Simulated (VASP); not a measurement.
Geometry relaxation of Si2B3 (part 1 of 3)

Si2B3 (R-3m, 10 atoms in the cell), computed with Kohn-Sham DFT of a periodic cell, PBE, VASP PAW PBE potentials, recommended (VASP 6.6.1).

The structure was built on a prototype by a generator; it need not be a known phase. The run did not end well.

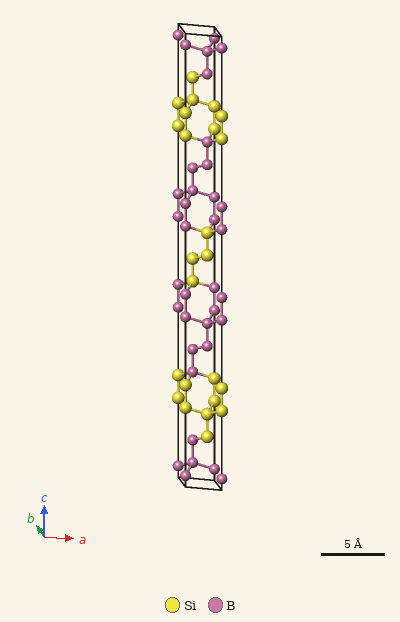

**Figure 1.** The input geometry (ball-and-stick view of the cell 3 times as large as that of the calculation, set on its symmetry axes, seen slightly off an axis). Near neighbours in the crystal (not all of them lie inside the picture): Si has 4 Si at 1.88 Å; Si has 3 B at 1.88 Å and 1 Si at 1.88 Å; B has 1 B at 1.88 Å and 3 Si at 1.88 Å; B has 4 B at 1.88 Å.

## What the run reported

```tsv
quantity	value
outcome	stopped at the time limit
space group (tolerance 0.01 Å)	R-3m (166)
hardware	1 thread of Intel Xeon @ 2.50GHz (Skylake/Cascade Lake), 64 GiB of memory available, shared host
wall time	1.6 h
```

## Diagnosis

The run was cut off by its time limit, so the output is incomplete.

## INCAR
```
SYSTEM = Si2B3
ALGO     = Fast           ! electronic algorithm
EDIFF    = 1E-4           ! SCF threshold, eV
EDIFFG   = -0.08          ! ionic threshold
ENCUT    = 520            ! plane-wave cutoff, eV
GGA      = PE             ! functional
IBRION   = 2              ! ionic algorithm
ISIF     = 3              ! what is computed and relaxed
ISMEAR   = 0              ! smearing method
LASPH    = .True.         ! aspherical terms in the spheres
LCHARG   = .False.        ! write CHGCAR
LREAL    = Auto         
LWAVE    = .False.        ! write WAVECAR
NELM     = 60             ! most SCF steps
NSW      = 24             ! ionic steps
PREC     = Normal         ! precision mode
SIGMA    = 0.15           ! smearing width, eV
```

## KPOINTS
```
k-points
0
Gamma
  6 6 6
  0 0 0
```

## POSCAR
```
Si2B3
1.0
    1.5350000000      0.8862326600     12.5333333300
   -1.5350000000      0.8862326600     12.5333333300
    0.0000000000     -1.7724653300     12.5333333300
Si B
4 6
Direct
    0.1750000000      0.1750000000      0.1750000000
    0.8250000000      0.8250000000      0.8250000000
    0.7750000000      0.7750000000      0.7750000000
    0.2250000000      0.2250000000      0.2250000000
    0.4250000000      0.4250000000      0.4250000000
    0.0250000000      0.0250000000      0.0250000000
    0.3750000000      0.3750000000      0.3750000000
    0.9750000000      0.9750000000      0.9750000000
    0.6250000000      0.6250000000      0.6250000000
    0.5750000000      0.5750000000      0.5750000000
```

Command:
```bash
cat potpaw_PBE.64/Si/POTCAR potpaw_PBE.64/B/POTCAR > POTCAR
mpirun -np 1 vasp_std > vasp.out
```

## OSZICAR
```
N       E                     dE             d eps       ncg     rms          rms(c)
DAV:   1     0.892388954677E+02    0.89239E+02   -0.14861E+04  1472   0.130E+03
DAV:   2    -0.410774092157E+02   -0.13032E+03   -0.12416E+03  1928   0.204E+02
DAV:   3    -0.471579887386E+02   -0.60806E+01   -0.58825E+01  1892   0.416E+01
DAV:   4    -0.472639091908E+02   -0.10592E+00   -0.10567E+00  1814   0.611E+00
DAV:   5    -0.472660384222E+02   -0.21292E-02   -0.21287E-02  1964   0.813E-01    0.157E+01
RMM:   6    -0.475885374815E+02   -0.32250E+00   -0.73278E+00  1472   0.974E+00    0.106E+01
RMM:   7    -0.445572647678E+02    0.30313E+01   -0.18246E+00  1476   0.553E+00    0.772E+00
RMM:   8    -0.441857097230E+02    0.37156E+00   -0.11661E+00  1472   0.505E+00    0.165E+00
RMM:   9    -0.441688752274E+02    0.16834E-01   -0.15041E-01  1493   0.198E+00    0.703E-01
RMM:  10    -0.441618359131E+02    0.70393E-02   -0.20838E-02  1478   0.821E-01    0.292E-01
RMM:  11    -0.441614339138E+02    0.40200E-03   -0.88189E-03  1476   0.475E-01    0.117E-01
RMM:  12    -0.441613274874E+02    0.10643E-03   -0.17992E-03  1477   0.216E-01    0.624E-02
RMM:  13    -0.441613103246E+02    0.17163E-04   -0.44019E-04  1120   0.947E-02
   1 F= -.44161310E+02 E0= -.44134742E+02  d E =-.441613E+02
       N       E                     dE             d eps       ncg     rms          rms(c)
DAV:   1    -0.532081415494E+02   -0.90468E+01   -0.30563E+02  1486   0.914E+01    0.107E+01
RMM:   2    -0.535139818680E+02   -0.30584E+00   -0.16412E+01  1496   0.193E+01    0.107E+01
RMM:   3    -0.504879465084E+02    0.30260E+01   -0.25050E+00  1475   0.832E+00    0.766E+00
RMM:   4    -0.493038172489E+02    0.11841E+01   -0.17718E+00  1474   0.628E+00    0.298E+00
RMM:   5    -0.492095982990E+02    0.94219E-01   -0.77870E-01  1480   0.395E+00    0.614E-01
RMM:   6    -0.492055080577E+02    0.40902E-02   -0.95270E-02  1544   0.170E+00    0.452E-01
RMM:   7    -0.492038023062E+02    0.17058E-02   -0.39574E-02  1519   0.952E-01    0.172E-01
RMM:   8    -0.492035704504E+02    0.23186E-03   -0.81679E-03  1573   0.444E-01    0.130E-01
RMM:   9    -0.492038997877E+02   -0.32934E-03   -0.21864E-03  1572   0.231E-01    0.706E-02
RMM:  10    -0.492038156168E+02    0.84171E-04   -0.47583E-04  1265   0.109E-01
   2 F= -.49203816E+02 E0= -.49171881E+02  d E =-.504251E+01
       N       E                     dE             d eps       ncg     rms          rms(c)
DAV:   1    -0.526646806024E+02   -0.34608E+01   -0.84362E+01  1486   0.530E+01    0.751E+00
RMM:   2    -0.524005740678E+02    0.26411E+00   -0.42665E+00  1472   0.107E+01    0.465E+00
RMM:   3    -0.517752832869E+02    0.62529E+00   -0.73127E-01  1472   0.460E+00    0.272E+00
RMM:   4    -0.514881076788E+02    0.28718E+00   -0.37469E-01  1472   0.289E+00    0.837E-01
RMM:   5    -0.514747136640E+02    0.13394E-01   -0.73468E-02  1474   0.151E+00    0.631E-01
RMM:   6    -0.514741674855E+02    0.54618E-03   -0.10476E-02  1503   0.628E-01    0.379E-01
RMM:   7    -0.514739484593E+02    0.21903E-03   -0.37406E-03  1484   0.359E-01    0.888E-02
RMM:   8    -0.514738285507E+02    0.11991E-03   -0.16341E-03  1486   0.195E-01    0.914E-02
RMM:   9    -0.514738616283E+02   -0.33078E-04   -0.37806E-04  1111   0.103E-01
   3 F= -.51473862E+02 E0= -.51433947E+02  d E =-.731255E+01
       N       E                     dE             d eps       ncg     rms          rms(c)
DAV:   1    -0.514771896876E+02   -0.33611E-02   -0.45833E-02  1878   0.127E+00    0.153E-01
RMM:   2    -0.514779824422E+02   -0.79275E-03   -0.26563E-03  1472   0.241E-01    0.168E-01
RMM:   3    -0.514767341956E+02    0.12482E-02   -0.53336E-04  1152   0.113E-01    0.650E-02
RMM:   4    -0.514766229336E+02    0.11126E-03   -0.23755E-04   952   0.745E-02    0.228E-02
RMM:   5    -0.514766202567E+02    0.26769E-05   -0.37160E-05   796   0.333E-02
   4 F= -.51476620E+02 E0= -.51436770E+02  d E =-.731531E+01
       N       E                     dE             d eps       ncg     rms          rms(c)
DAV:   1    -0.532353806130E+02   -0.17588E+01   -0.49711E+01  1486   0.381E+01    0.462E+00
RMM:   2    -0.532628414072E+02   -0.27461E-01   -0.25549E+00  1475   0.917E+00    0.305E+00
RMM:   3    -0.527997697232E+02    0.46307E+00   -0.41737E-01  1481   0.355E+00    0.196E+00
RMM:   4    -0.527007683927E+02    0.99001E-01   -0.13968E-01  1481   0.194E+00    0.108E+00
RMM:   5    -0.526898987954E+02    0.10870E-01   -0.63582E-02  1475   0.119E+00    0.339E-01
RMM:   6    -0.526901738225E+02   -0.27503E-03   -0.90467E-03  1563   0.550E-01    0.191E-01
RMM:   7    -0.526902683827E+02   -0.94560E-04   -0.20312E-03  1499   0.263E-01    0.341E-02
RMM:   8    -0.526902915400E+02   -0.23157E-04   -0.48770E-04  1206   0.122E-01
   5 F= -.52690292E+02 E0= -.52663041E+02  d E =-.121367E+01
       N       E                     dE             d eps       ncg     rms          rms(c)
DAV:   1    -0.526903676592E+02   -0.99276E-04   -0.91744E-03  1859   0.517E-01    0.612E-02
RMM:   2    -0.526903871383E+02   -0.19479E-04   -0.49266E-04  1293   0.121E-01
   6 F= -.52690387E+02 E0= -.52663199E+02  d E =-.121377E+01
       N       E                     dE             d eps       ncg     rms          rms(c)
DAV:   1    -0.537305921629E+02   -0.10402E+01   -0.33158E+01  1486   0.340E+01    0.253E+00
RMM:   2    -0.537747300849E+02   -0.44138E-01   -0.11692E+00  1472   0.625E+00    0.207E+00
RMM:   3    -0.535754056570E+02    0.19932E+00   -0.17922E-01  1472   0.237E+00    0.106E+00
RMM:   4    -0.535466229584E+02    0.28783E-01   -0.51798E-02  1472   0.122E+00    0.389E-01
RMM:   5    -0.535429605496E+02    0.36624E-02   -0.15311E-02  1480   0.666E-01    0.202E-01
RMM:   6    -0.535429594595E+02    0.10900E-05   -0.23067E-03  1533   0.285E-01    0.168E-01
RMM:   7    -0.535429766061E+02   -0.17147E-04   -0.99218E-04  1469   0.165E-01
   7 F= -.53542977E+02 E0= -.53518427E+02  d E =-.852589E+00
       N       E                     dE             d eps       ncg     rms          rms(c)
DAV:   1    -0.536377141678E+02   -0.94755E-01   -0.48882E+00  1640   0.132E+01    0.930E-01
RMM:   2    -0.536428695789E+02   -0.51554E-02   -0.17116E-01  1472   0.237E+00    0.769E-01
RMM:   3    -0.536164334306E+02    0.26436E-01   -0.25695E-02  1472   0.905E-01    0.415E-01
RMM:   4    -0.536123703634E+02    0.40631E-02   -0.77146E-03  1473   0.470E-01    0.148E-01
RMM:   5    -0.536118953852E+02    0.47498E-03   -0.19395E-03  1482   0.244E-01    0.695E-02
RMM:   6    -0.536119011788E+02   -0.57936E-05   -0.31536E-04  1082   0.105E-01
   8 F= -.53611901E+02 E0= -.53589479E+02  d E =-.921514E+00
       N       E                     dE             d eps       ncg     rms          rms(c)
DAV:   1    -0.542494753689E+02   -0.63758E+00   -0.29025E+01  1500   0.312E+01    0.270E+00
RMM:   2    -0.541770200804E+02    0.72455E-01   -0.85690E-01  1472   0.578E+00    0.125E+00
RMM:   3    -0.541839035022E+02   -0.68834E-02   -0.17885E-01  1476   0.231E+00    0.104E+00
RMM:   4    -0.541319872963E+02    0.51916E-01   -0.37853E-02  1478   0.102E+00    0.367E-01
RMM:   5    -0.541314270511E+02    0.56025E-03   -0.89583E-03  1491   0.483E-01    0.222E-01
RMM:   6    -0.541307950027E+02    0.63205E-03   -0.17294E-03  1495   0.229E-01    0.133E-01
RMM:   7    -0.541308111314E+02   -0.16129E-04   -0.59711E-04  1368   0.132E-01
   9 F= -.54130811E+02 E0= -.54102335E+02  d E =-.518910E+00
       N       E                     dE             d eps       ncg     rms          rms(c)
DAV:   1    -0.541428962341E+02   -0.12101E-01   -0.81370E-01  1766   0.519E+00    0.432E-01
RMM:   2    -0.541426049897E+02    0.29124E-03   -0.22841E-02  1473   0.904E-01    0.265E-01
RMM:   3    -0.541405367984E+02    0.20682E-02   -0.39049E-03  1478   0.351E-01    0.178E-01
RMM:   4    -0.541393363219E+02    0.12005E-02   -0.14428E-03  1475   0.183E-01    0.616E-02
RMM:   5    -0.541392809865E+02    0.55335E-04   -0.34970E-04  1127   0.938E-02
  10 F= -.54139281E+02 E0= -.54109728E+02  d E =-.527380E+00
       N       E                     dE             d eps       ncg     rms          rms(c)
DAV:   1    -0.544585368926E+02   -0.31920E+00   -0.10670E+01  1472   0.201E+01    0.133E+00
RMM:   2    -0.545350470418E+02   -0.76510E-01   -0.17757E-01  1474   0.236E+00    0.122E+00
RMM:   3    -0.544314540312E+02    0.10359E+00   -0.40504E-02  1472   0.926E-01    0.577E-01
RMM:   4    -0.544269495537E+02    0.45045E-02   -0.14187E-02  1476   0.570E-01    0.167E-01
RMM:   5    -0.544262159190E+02    0.73363E-03   -0.25331E-03  1482   0.263E-01    0.807E-02
RMM:   6    -0.544261841124E+02    0.31807E-04   -0.57138E-04  1214   0.121E-01
  11 F= -.54426184E+02 E0= -.54396932E+02  d E =-.286903E+00
       N       E                     dE             d eps       ncg     rms          rms(c)
DAV:   1    -0.545109389373E+02   -0.84723E-01   -0.61080E+00  1528   0.151E+01    0.958E-01
RMM:   2    -0.545412196348E+02   -0.30281E-01   -0.96800E-02  1474   0.178E+00    0.840E-01
RMM:   3    -0.544979672121E+02    0.43252E-01   -0.22491E-02  1472   0.691E-01    0.421E-01
RMM:   4    -0.544947253408E+02    0.32419E-02   -0.65926E-03  1474   0.418E-01    0.893E-02
RMM:   5    -0.544946470249E+02    0.78316E-04   -0.13018E-03  1501   0.190E-01    0.572E-02
RMM:   6    -0.544946425517E+02    0.44732E-05   -0.21723E-04   993   0.791E-02
  12 F= -.54494643E+02 E0= -.54466769E+02  d E =-.355362E+00
       N       E                     dE             d eps       ncg     rms          rms(c)
DAV:   1    -0.547334179923E+02   -0.23877E+00   -0.12083E+01  1500   0.217E+01    0.103E+00
RMM:   2    -0.548039126742E+02   -0.70495E-01   -0.25970E-01  1472   0.276E+00    0.122E+00
RMM:   3    -0.546998614887E+02    0.10405E+00   -0.44979E-02  1476   0.100E+00    0.331E-01
RMM:   4    -0.546972255631E+02    0.26359E-02   -0.88105E-03  1488   0.448E-01    0.187E-01
RMM:   5    -0.546966435980E+02    0.58197E-03   -0.32294E-03  1491   0.267E-01    0.595E-02
RMM:   6    -0.546966871543E+02   -0.43556E-04   -0.57246E-04  1213   0.111E-01
  13 F= -.54696687E+02 E0= -.54671347E+02  d E =-.202045E+00
       N       E                     dE             d eps       ncg     rms          rms(c)
DAV:   1    -0.549823132853E+02   -0.28567E+00   -0.42177E+01  1472   0.407E+01    0.196E+00
RMM:   2    -0.551309636857E+02   -0.14865E+00   -0.91977E-01  1472   0.548E+00    0.181E+00
RMM:   3    -0.548758376581E+02    0.25513E+00   -0.14410E-01  1474   0.187E+00    0.601E-01
RMM:   4    -0.548668025708E+02    0.90351E-02   -0.29255E-02  1479   0.827E-01    0.342E-01
RMM:   5    -0.548645640966E+02    0.22385E-02   -0.11305E-02  1496   0.489E-01    0.109E-01
RMM:   6    -0.548647190379E+02   -0.15494E-03   -0.18113E-03  1554   0.202E-01    0.647E-02
RMM:   7    -0.548647307553E+02   -0.11717E-04   -0.25036E-04  1002   0.878E-02
  14 F= -.54864731E+02 E0= -.54844502E+02  d E =-.370088E+00
       N       E                     dE             d eps       ncg     rms          rms(c)
DAV:   1    -0.550404469120E+02   -0.17573E+00   -0.12209E+01  1472   0.219E+01    0.117E+00
RMM:   2    -0.550246099690E+02    0.15837E-01   -0.23515E-01  1472   0.286E+00    0.569E-01
RMM:   3    -0.550178835490E+02    0.67264E-02   -0.36037E-02  1482   0.102E+00    0.366E-01
RMM:   4    -0.550140551698E+02    0.38284E-02   -0.58818E-03  1472   0.420E-01    0.218E-01
RMM:   5    -0.550130810283E+02    0.97414E-03   -0.25415E-03  1478   0.240E-01    0.800E-02
RMM:   6    -0.550130509421E+02    0.30086E-04   -0.57391E-04  1338   0.119E-01
  15 F= -.55013051E+02 E0= -.54992514E+02  d E =-.148320E+00
       N       E                     dE             d eps       ncg     rms          rms(c)
DAV:   1    -0.550581625883E+02   -0.45082E-01   -0.61439E+00  1514   0.155E+01    0.846E-01
RMM:   2    -0.550497271821E+02    0.84354E-02   -0.12275E-01  1472   0.200E+00    0.410E-01
RMM:   3    -0.550450326964E+02    0.46945E-02   -0.16792E-02  1479   0.719E-01    0.243E-01
RMM:   4    -0.550442288000E+02    0.80390E-03   -0.28738E-03  1475   0.296E-01    0.161E-01
RMM:   5    -0.550434986857E+02    0.73011E-03   -0.12780E-03  1475   0.166E-01    0.606E-02
```

## Parts of OUTCAR
```
SYSTEM = Si2B3
   EDIFF = 1E-4
   EDIFFG = -0.08
   ENCUT = 520
   GGA = PE
   IBRION = 2
   ISIF = 3
   ISMEAR = 0
   LASPH = .True.
   LREAL = Auto
   NELM = 60
   NSW = 24
   PREC = Normal

 ion  position               nearest neighbor table
   1  0.175  0.175  0.175-   2 1.88   2 1.88   2 1.88   4 1.88   3 3.07   3 3.07   3 3.07
   2  0.825  0.825  0.825-   1 1.88   1 1.88   1 1.88   3 1.88   4 3.07   4 3.07   4 3.07
   3  0.775  0.775  0.775-   5 1.88   5 1.88   5 1.88   2 1.88   1 3.07   1 3.07   1 3.07
   4  0.225  0.225  0.225-  10 1.88  10 1.88  10 1.88   1 1.88   2 3.07   2 3.07   2 3.07
   5  0.425  0.425  0.425-   3 1.88   3 1.88   3 1.88   7 1.88
   6  0.025  0.025  0.025-   7 1.88   7 1.88   7 1.88   8 1.88
   7  0.375  0.375  0.375-   6 1.88   6 1.88   6 1.88   5 1.88
   8  0.975  0.975  0.975-   9 1.88   9 1.88   9 1.88   6 1.88
   9  0.625  0.625  0.625-   8 1.88   8 1.88   8 1.88  10 1.88
  10  0.575  0.575  0.575-   4 1.88   4 1.88   4 1.88   9 1.88

  LATTYP: Found a trigonal (rhomboedric) cell.
 ALAT       =    12.6580439914
 COS(alpha) =     0.9705887452

  Lattice vectors:

 A1 = (   1.5350000000,   0.8862326600,  12.5333333300)
 A2 = (  -1.5350000000,   0.8862326600,  12.5333333300)
 A3 = (   0.0000000000,  -1.7724653300,  12.5333333300)

Analysis of symmetry for initial positions (statically):
=====================================================================
 Subroutine PRICEL returns:
 Original cell was already a primitive cell.

 Routine SETGRP: Setting up the symmetry group for a
 trigonal (rhombohedral) supercell.

 Subroutine GETGRP returns: Found 12 space group operations
 (whereof 12 operations were pure point group operations)
 out of a pool of 12 trial point group operations.

The static configuration has the point symmetry D_3d.

Analysis of symmetry for dynamics (positions and initial velocities):
=====================================================================
 Subroutine PRICEL returns:
 Original cell was already a primitive cell.

 Routine SETGRP: Setting up the symmetry group for a
 trigonal (rhombohedral) supercell.

 Subroutine GETGRP returns: Found 12 space group operations
 (whereof 12 operations were pure point group operations)
 out of a pool of 12 trial point group operations.

The dynamic configuration has the point symmetry D_3d.

 Subroutine INISYM returns: Found 12 space group operations
 (whereof 12 operations are pure point group operations),
 and found     1 'primitive' translations

----------------------------------------------------------------------------------------

                                     Primitive cell

  volume of cell :     102.2996

  direct lattice vectors                    reciprocal lattice vectors
     1.535000000  0.886232660 12.533333330     0.325732899  0.188061977  0.026595745
    -1.535000000  0.886232660 12.533333330    -0.325732899  0.188061977  0.026595745
     0.000000000 -1.772465330 12.533333330     0.000000000 -0.376123954  0.026595745

  length of vectors
    12.658043991 12.658043991 12.658043992     0.377063075  0.377063075  0.377063075

  position of ions in fractional coordinates (direct lattice)
     0.175000000  0.175000000  0.175000000
     0.825000000  0.825000000  0.825000000
     0.775000000  0.775000000  0.775000000
     0.225000000  0.225000000  0.225000000
     0.425000000  0.425000000  0.425000000
     0.025000000  0.025000000  0.025000000
     0.375000000  0.375000000  0.375000000
     0.975000000  0.975000000  0.975000000
     0.625000000  0.625000000  0.625000000
     0.575000000  0.575000000  0.575000000

  ion indices of the primitive-cell ions
   primitive index   ion index
                 1           1
                 2           2
                 3           3
                 4           4
                 5           5
                 6           6
                 7           7
                 8           8
                 9           9
                10          10

----------------------------------------------------------------------------------------

 KPOINTS: k-points

Automatic generation of k-mesh.
 Grid dimensions read from file:
 generate k-points for:    6    6    6

 Generating k-lattice:

  Cartesian coordinates                     Fractional coordinates (reciprocal lattice)
     0.054288817  0.031343663  0.004432624     0.166666667  0.000000000 -0.000000000
    -0.054288817  0.031343663  0.004432624     0.000000000  0.166666667 -0.000000000
     0.000000000 -0.062687326  0.004432624     0.000000000  0.000000000  0.166666667

  Length of vectors
     0.062843846  0.062843846  0.062843846

  Shift w.r.t. Gamma in fractional coordinates (k-lattice)
     0.000000000  0.000000000  0.000000000
```
